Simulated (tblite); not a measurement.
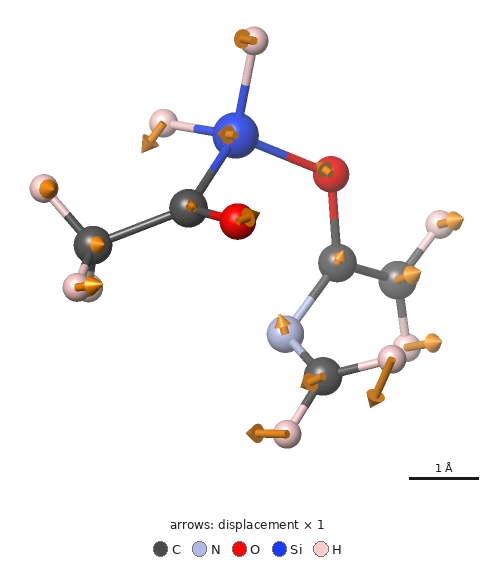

This is a relaxation of C5H9NO2Si. The starting structure is drawn; orange arrows show the displacements, at their true length. The two geometries are superimposed by the best rigid fit.

A ball-and-stick model, seen from a free direction.

The calculation used GFN2-xTB geometry optimisation, gas phase (tblite). 

Question: What happened in the run?

Answer: An H atom moves most after the best rigid fit: 0.96 Å. Largest moves by element: H 0.96 Å, C 0.58 Å, O 0.45 Å, Si 0.41 Å, N 0.32 Å. Among the contacts that change: N–Si 3.066 → 2.793 Å, C–N 1.292 → 1.257 Å, C–Si 1.898 → 1.932 Å, C–O 1.380 → 1.346 Å. Bond angles that change, for instance: H–Si–H 104.3° → 116.0°, N–C–O 123.2° → 112.9°, C–N–C 113.6° → 123.5°. Groups turn about C–N by about 50°, C–O by about 25°. Over 158 geometry steps the energy falls by 12.6 kcal/mol. The run took 0.8 s on 1 thread of AMD EPYC 9R45 96-Core Processor (shared host).
